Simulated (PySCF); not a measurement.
C$_{7}$H$_{13}$AlClN

The calculation's input:

```
{"job": {"kind": "nmr", "xc": "PBE0", "basis": "pcSseg-1"}, "charge": 0, "multiplicity": 1}
C     -1.536640    -2.215071    -0.456592
C     -1.210746    -0.745473    -0.753261
C      0.209516    -0.566493    -0.867905
N      1.344883    -0.403723    -0.904991
Al     3.314387    -0.150218    -0.481047
C      4.262656     1.060283     0.862013
Cl     2.488552     1.460172     0.986859
C     -1.697229     0.177370     0.357072
C     -3.072937     0.766675     0.271339
C     -1.871142     1.641181     0.086262
H     -2.607661    -2.320651    -0.303719
H     -1.232213    -2.851861    -1.283268
H     -1.021207    -2.542988     0.442681
H     -1.672312    -0.449955    -1.703200
H      3.311930    -1.613938     0.053191
H      3.580138     0.345854    -1.925346
H      4.567267     0.793414     1.878148
H      4.749825     2.009293     0.619953
H     -1.331626    -0.107179     1.335712
H     -3.644522     0.860107     1.181536
H     -3.675111     0.537246    -0.595027
H     -1.650457     2.005583    -0.905617
H     -1.610104     2.337357     0.867314
```

Run with:

```sh
OMP_NUM_THREADS=1 python probes_run.py task.json out
```

Geometry: GFN2-xTB.

Level of theory: PBE0/pcSseg-1, SCF density, gas phase, non-relativistic in PySCF 2.14.0.

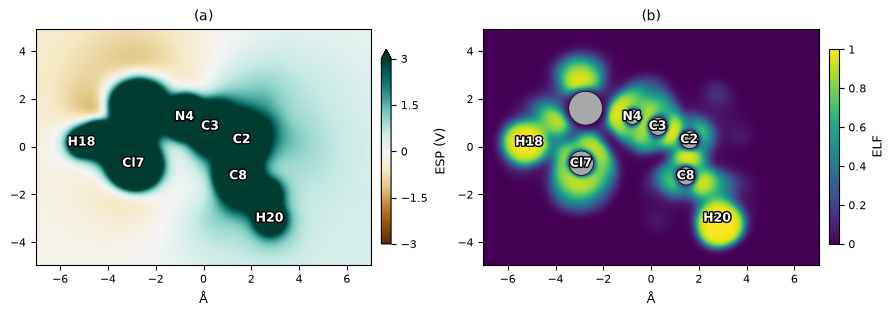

Figure 1. (a) electrostatic potential; (b) electron localisation function on the plane of atoms C3, C2 and C8. Grey discs cover the atomic cores in the ELF map.

Q: Describe what can be read from this map.

A: The section cuts through C, N, Cl and H sites. C–N (1.15 Å): the ELF peaks at about 0.85 between the atoms: a multiple bond. C–C (1.44 Å): the ELF peaks at about 0.95 between the atoms; localised, covalent bonding. The ELF also peaks beside Cl7, away from the bonds: lone-pair regions. In this plane, outside the dense part of the molecule, the potential is most negative (−1.2 V) near C6, which lies off the plane.

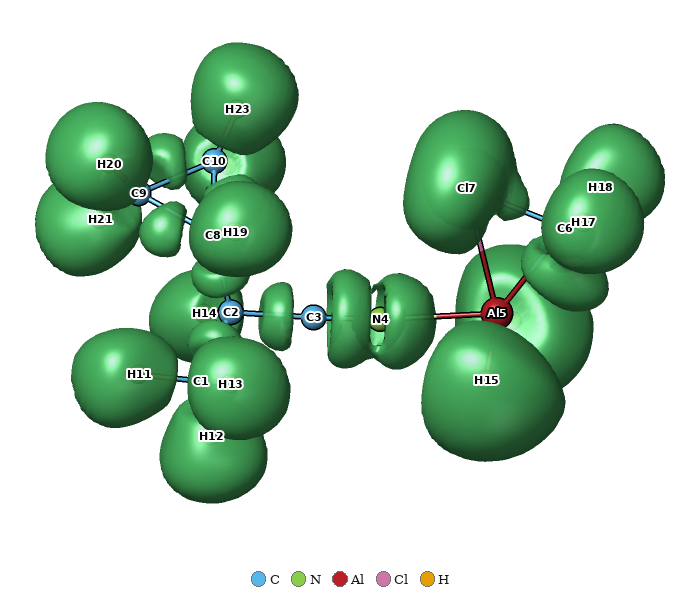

Figure 2. Isosurface of the ELF at 0.75 (green), seen across its widest extent. Core shells and regions of very low density are left out.

Q: What do the ELF domains correspond to?

A: At this value the surface marks out six regions between bonded C–C atoms (shared pairs), eleven regions around hydrogen nuclei, one region on Cl in which the atom's valence shell and bonds are merged, one region on N in which the atom's valence shell and bonds are merged and one joined region spread over several atoms (C, H), in which their bonds and any lone pairs are merged.

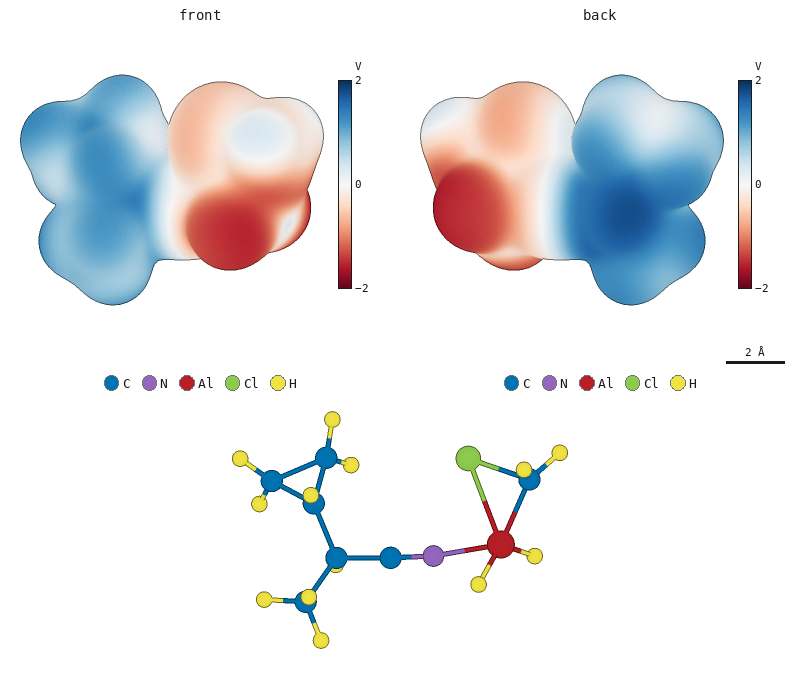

Figure 3. The molecular electrostatic potential painted on the density surface at 0.002 e/bohr³, seen from the front and from behind; the colour scale runs from red (negative) to blue (positive). The bare structure is drawn below in the same view.

Q: Which sites attract a positive test charge, and which a negative one?

A: A positive charge is drawn to the negative regions and a negative charge to the positive ones. The most negative region (about −1.6 V) lies over H15 and H16, the most positive (about +1.8 V) over H14.

Q: What dipole moment does the calculation give?

A: Its dipole moment is 7.45 D.

The PBE0/pcSseg-1 NMR shielding run behind this (23 atoms in its input) needed 2.3 min on one thread of Arm Neoverse N1, with a peak memory of 1.1 GiB. The host was shared with other jobs, which can slow a run.
